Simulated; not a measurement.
| atom | x (Å) | y (Å) | z (Å) |
| --- | --- | --- | --- |
| Si | 0.0547 | -0.0255 | -0.2937 |
| H | -0.0186 | -0.1911 | 2.3641 |
| H | 1.4993 | 0.0217 | -0.7363 |
| C | -0.8959 | 1.5563 | -0.7183 |
| H | -1.9879 | 1.3719 | -0.7020 |
| H | -0.6755 | 2.3710 | 0.0008 |
| H | -0.6065 | 1.8977 | -1.7347 |
| H | -0.5791 | -1.2558 | -0.8944 |
| N | -0.3039 | 0.1604 | 3.3107 |
| H | -0.4041 | -0.6908 | 3.8891 |
| H | 0.5596 | 0.6042 | 3.6611 |

All numbers below come from UKS PBE-D4/def2-SVP.

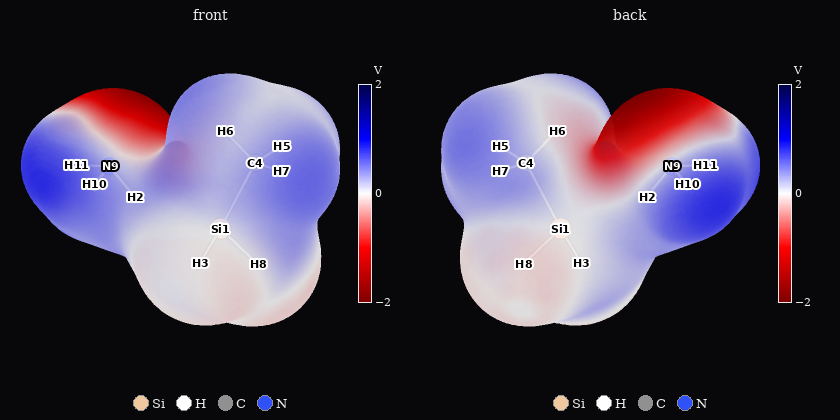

CH5Si···NH3 (doublet). The electrostatic potential painted on the density surface at 0.001 e/bohr³, seen from the front and from behind; the colour scale runs from red (negative) to blue (positive).

Which sites attract a positive test charge, and which a negative one?

Answer. A positive charge is drawn to the negative regions and a negative charge to the positive ones. The most negative region (about −1.9 V, or −44 kcal/mol for a unit charge) lies over N9, the most positive (about +0.8 V, or +18 kcal/mol for a unit charge) over H10 and H11. N9 is a likely acceptor of a hydrogen bond.

Cost: the PBE-D4/def2-SVP relaxation behind this (11 atoms in its input) took 16 s (wall time) on 2 threads of Arm Neoverse V2, with a peak memory of 0.18 GiB. Launch command: `dft run input.yaml --threads 2 --pin off --max-ram 3072MiB --backend cpu --events-out ev --progress --plain --runs-dir out`. The host was shared, so the time is rough. The program was a development build.
